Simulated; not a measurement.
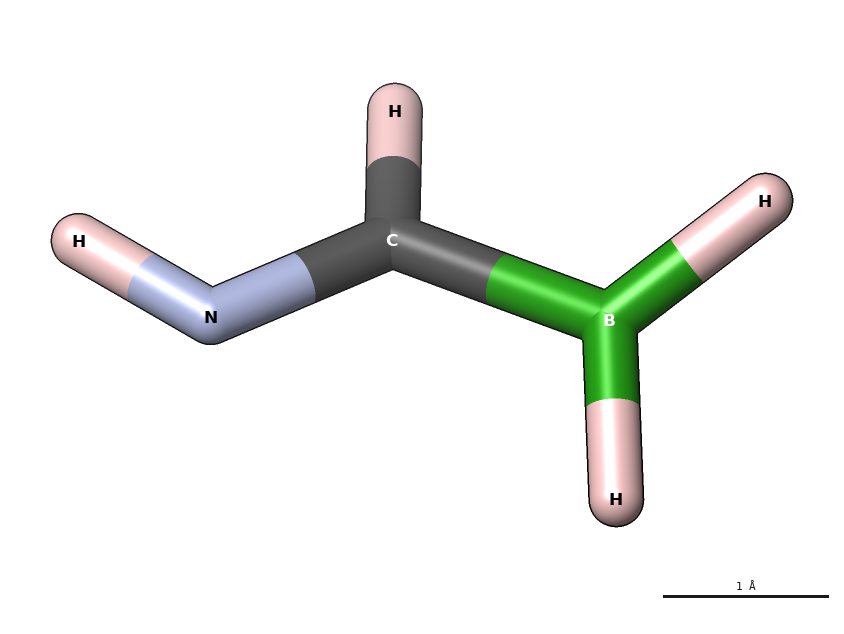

A stick model of a molecule. Every bond is drawn as one stick, whatever its order.

What does the picture show?

It has 7 atoms: 1 carbon, 4 hydrogen, 1 boron and 1 nitrogen (CH4BN). The point group is C1. Coordination: 1 B trigonal planar; 1 C trigonal planar; 1 N bent.

More results for the same structure follow; atom numbers are the same in all pictures, views and colours differ. Computed geometry: PBE0-D4/def2-TZVP optimisation. No frequency run is at hand to confirm it as a minimum.

Electronic properties

No frequency run is at hand to confirm it as a minimum. Level of theory: RKS PBE0-D4/def2-TZVPP.

What is the LUMO energy (Kohn–Sham orbital)?

−2.51 eV.

What is the HOMO energy (Kohn–Sham orbital)?

−7.69 eV.

Estimate the dispersion correction.

−6.5 kJ/mol.

Dipole moment

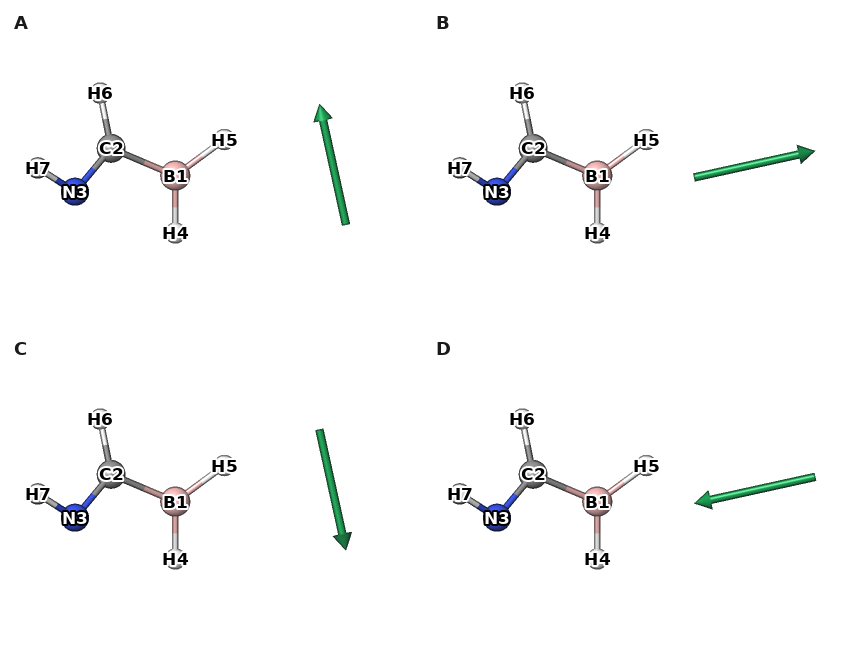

The same molecule four times, each with an arrow. No frequency run is at hand to confirm it as a minimum. Level of theory: RKS PBE0-D4/def2-TZVP.

Which arrow points along the dipole moment, from the negative to the positive end?

A. The dipole moment is 1.96 D; it points from the side of H4 to the side of H6 (the outermost atoms at the two ends).

Charges

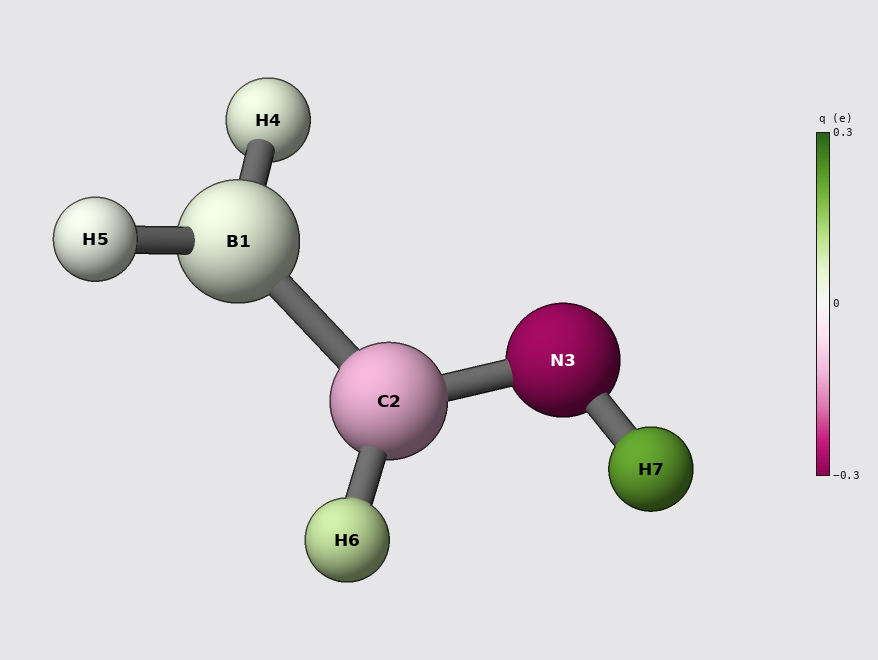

Atoms are coloured by their Mulliken charges. No frequency run is at hand to confirm it as a minimum. Level of theory: RKS PBE0-D4/def2-TZVP.

Which atom carries the highest charge (most positive or least negative)?

H7 (0.21 e).

And the lowest?

N3 (−0.28 e).

Give the Mulliken charges atom by atom.

```json
{"atom": "B1", "value (e)": "0.04"}
{"atom": "C2", "value (e)": "−0.12"}
{"atom": "N3", "value (e)": "−0.28"}
{"atom": "H4", "value (e)": "0.04"}
{"atom": "H5", "value (e)": "0.02"}
{"atom": "H6", "value (e)": "0.10"}
{"atom": "H7", "value (e)": "0.21"}
```

Mulliken values depend strongly on the basis set and can even reverse the polarity of a bond.

Wall time of the runs with 7 atoms in the input: PBE0-D4/def2-TZVPP, 1.1 s; PBE0-D4/def2-TZVP, 16 s. They ran on 2 threads of Arm Neoverse V2. Launch command: `dft run in.yaml --threads 2 --pin off --events-out ev --progress --plain --max-ram 4352MiB`. This isn't a like-for-like benchmark. The hosts were shared with other jobs. The program was a development build.
